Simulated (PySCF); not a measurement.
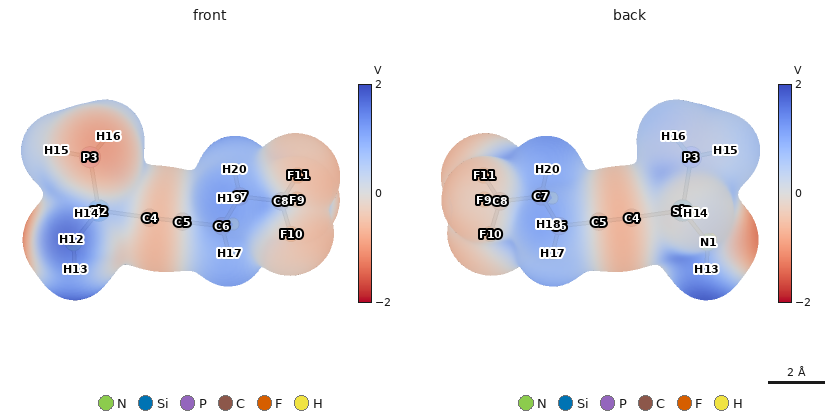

Figure 1: C$_{5}$H$_{9}$F$_{3}$NPSi. The molecular electrostatic potential painted on the density surface at 0.002 e/bohr³, seen from the front and from behind; red is negative and blue positive.

Geometry: GFN2-xTB.

Method: PBE0/pcSseg-1, SCF density, gas phase, non-relativistic (PySCF 2.14.0).

```xyz
20

N     3.5900   -0.8662   -1.6720
Si    2.8922   -0.1227   -0.2860
P     2.9815    2.0824   -0.7179
C     1.0957   -0.4894    0.0224
C    -0.0792   -0.6915    0.1964
C    -1.4947   -0.9260    0.4075
C    -2.3045    0.3350    0.0793
C    -3.7853    0.0878    0.2748
F    -4.0847   -0.2794    1.5311
F    -4.2522   -0.8854   -0.5241
F    -4.5196    1.1802    0.0131
H     3.4761   -0.4399   -2.5777
H     3.5895   -1.8693   -1.7527
H     3.6517   -0.6070    0.8721
H     4.3162    2.2121   -0.3821
H     2.5648    2.4576    0.5467
H    -1.8214   -1.7519   -0.2313
H    -1.6604   -1.2112    1.4507
H    -2.1492    0.6337   -0.9592
H    -2.0117    1.1616    0.7295
```

Describe the electrostatic potential map.

The most negative region (about −1.1 V, or −25 kcal/mol for a unit charge) lies over N1, the most positive (about +1.7 V, or +39 kcal/mol for a unit charge) over H12 and H13. N1 is a likely acceptor of a hydrogen bond.

What dipole moment does the calculation give?

Its dipole moment is 1.71 D.

Timing: the PBE0/pcSseg-1 NMR shielding run behind this (20 atoms in its input) took 68 s on one thread of Arm Neoverse V1, with a peak memory of 1.1 GiB. The host was shared with other jobs, which can slow a run.
